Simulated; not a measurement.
# States layer by layer in Te/Pt(111)

The density of states of Te/Pt(111), projected onto the atoms of each layer (RPBE, 6 × 6 k-points in the plane). Symbols along the top name the layers, the dashed line is the Fermi level. The brightest or darkest 1 % of values share one colour.

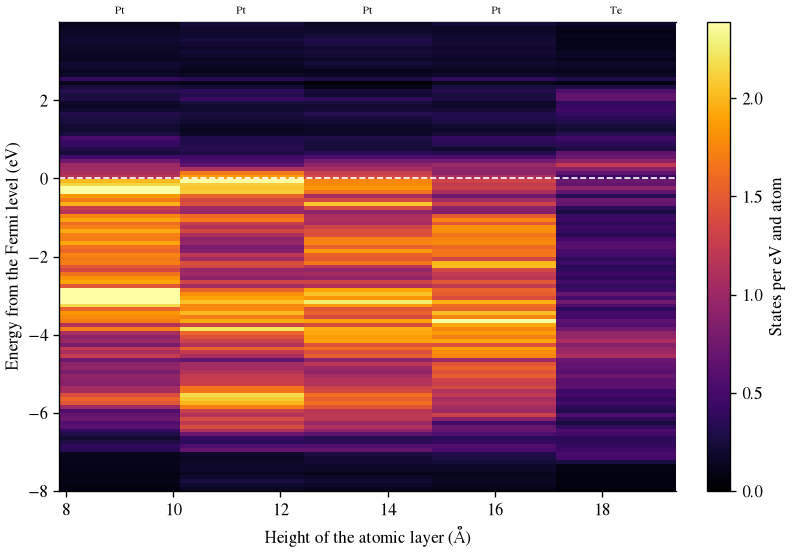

Within 1 eV of the Fermi level the Pt layer at 9.0 Å has the most states, 1.29 per eV and atom, and the Te layer at 18.3 Å the fewest, 0.61. There is one Te atom to 13.3 Å² of surface. Te sits on the upper face alone, in fcc hollows; whether it would rather sit elsewhere isn't told here. The lower face is bare. Spin–orbit coupling is left out.

Values given without a source come from calculations.

The run (relaxation of atoms and DOS, RPBE, TePt8, 18 atoms, k-mesh 6×6×1, cutoff 420 eV) took 6 min on 4 threads of Arm Neoverse V1, shared host.
